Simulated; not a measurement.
# Single-point calculation, with input and output: C6H16O2Zn

- system: C6H16O2Zn (ZnMe2(dme))
- method: HF/def2-TZVP, RHF

The geometry comes from this level: GFN2-xTB.

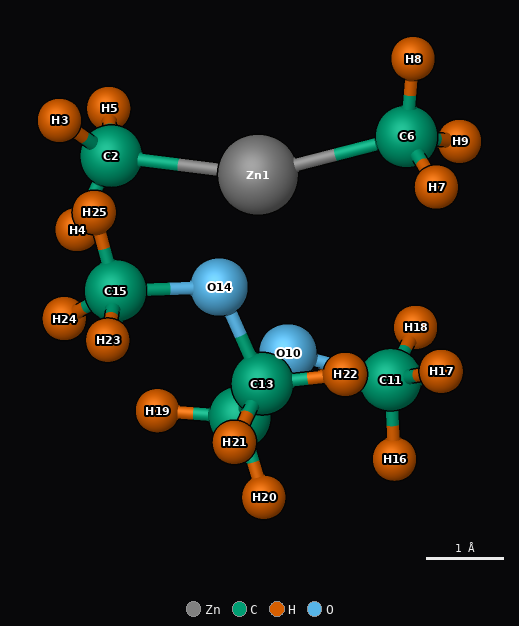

*The structure as given in the input (ball-and-stick view, seen at a tilt; atoms are numbered from 1 in the order of the input). Sticks mark near contacts.*

### Summary

| quantity | value |
| --- | --- |
| outcome | converged |
| total energy | −2164.145291 hartree |
| basis functions | 392 |
| SCF solution under orbital rotations | stable |
| hardware | 56 threads of Arm Neoverse N1, 90 GiB of memory available, host not shared |
| wall time | 1.8 s (CPU time 64 s) |
| peak memory | 1.7 GiB |

### The input
```yaml
crystal:
  periodic: [false, false, false]
  atoms:
    - {symbol: Zn, position_ang: [1.247580, -0.000530, 0.884640]}
    - {symbol: C, position_ang: [0.396250, 0.013650, 2.756850]}
    - {symbol: H, position_ang: [0.338670, -0.977410, 3.204620]}
    - {symbol: H, position_ang: [-0.619080, 0.403960, 2.727530]}
    - {symbol: H, position_ang: [0.942670, 0.636850, 3.461210]}
    - {symbol: C, position_ang: [2.729770, -0.018390, -0.541630]}
    - {symbol: H, position_ang: [2.364480, -0.415670, -1.486330]}
    - {symbol: H, position_ang: [3.577390, -0.637820, -0.257870]}
    - {symbol: H, position_ang: [3.130130, 0.971790, -0.751550]}
    - {symbol: O, position_ang: [-0.365710, 1.485150, -0.255990]}
    - {symbol: C, position_ang: [0.136360, 2.260390, -1.323150]}
    - {symbol: C, position_ang: [-1.469470, 0.674740, -0.592420]}
    - {symbol: C, position_ang: [-1.044100, -0.671900, -1.190550]}
    - {symbol: O, position_ang: [-0.363640, -1.482170, -0.258550]}
    - {symbol: C, position_ang: [-1.206500, -2.257370, 0.566420]}
    - {symbol: H, position_ang: [-0.650340, 2.906810, -1.729260]}
    - {symbol: H, position_ang: [0.546650, 1.642430, -2.126250]}
    - {symbol: H, position_ang: [0.932370, 2.872430, -0.906360]}
    - {symbol: H, position_ang: [-2.004870, 0.503270, 0.345160]}
    - {symbol: H, position_ang: [-2.131470, 1.200700, -1.292590]}
    - {symbol: H, position_ang: [-1.922700, -1.198090, -1.585790]}
    - {symbol: H, position_ang: [-0.334500, -0.500240, -2.004170]}
    - {symbol: H, position_ang: [-1.848140, -2.904290, -0.043100]}
    - {symbol: H, position_ang: [-1.830560, -1.639410, 1.217410]}
    - {symbol: H, position_ang: [-0.551250, -2.868890, 1.181710]}
basis:
  gaussian:
    orbitals: def2-TZVP
hamiltonian:
  xc: hf
```

Launched with:
```bash
dft run job.yaml --threads 56 --pin off --max-ram 55680MiB --events-out events.jsonl --progress --plain --runs-dir runs
```

### Log
```
Functional definition: HF
  name "HF"
  exchange = exact_x
  correlation = 0
3115 factors; their error is unknown
mean field evaluation 1: about -58882.0909 eV, gradient 5.1e1 eV
mean field evaluation 2: about -58887.7107 eV, gradient 2.5e1 eV
mean field evaluation 4: about -58888.9156 eV, gradient 3.8e0 eV
mean field evaluation 8: about -58888.9324 eV, gradient 4.8e-2 eV
mean field -58889.39341325 eV, -2164.1452912723 hartree, gradient 2.6e-5 eV, S^2 0.000000; 0 other end points of the search recorded, 0 dependent functions left out
reference -58889.39341325 eV, -2164.1452912723 hartree; 49, 49 occupied and 343, 343 virtual orbitals, 3115 factors
Total energy: -58889.39341325 eV, -2164.1452912723 hartree
```
